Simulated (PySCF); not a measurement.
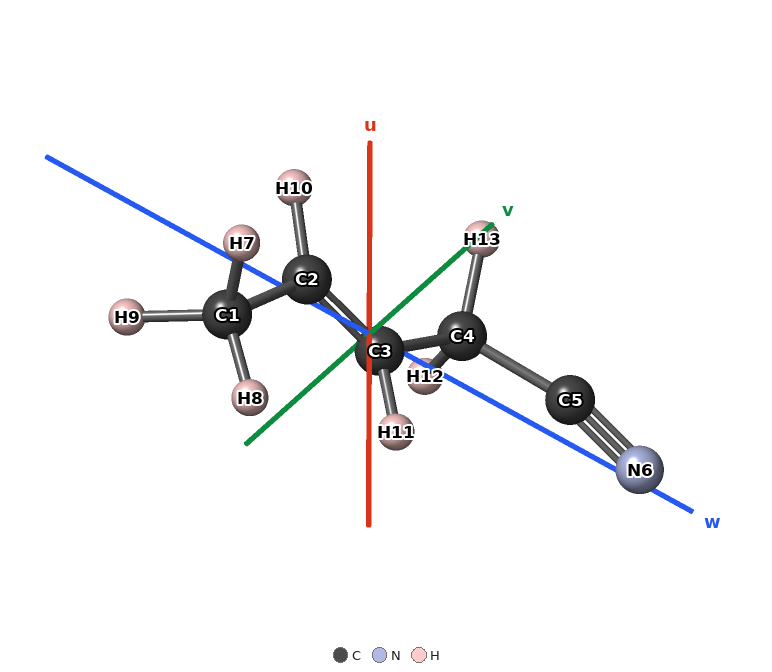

The lines u, v and w are the principal axes of the static dipole polarisability. Geometry: a frame of a GFN2-xTB molecular-dynamics simulation, not a minimum. Computed with PBE0/def2-SVPD (PySCF 2.14.0).

Along which axis is the molecule most polarisable, and along which least?

Answer. Most along w (close to the long direction C1···N6), least along v.

Give the three principal values.

Answer. u 57.8, v 48.9, w 89.4 bohr³; mean 65.4, anisotropy 36.9 bohr³.

The TDDFT PBE0/def2-SVPD run behind this (13 atoms in its input) took 15 s on one thread of Arm Neoverse V2, with a peak memory of 0.74 GiB. The host was shared, so the time is rough.
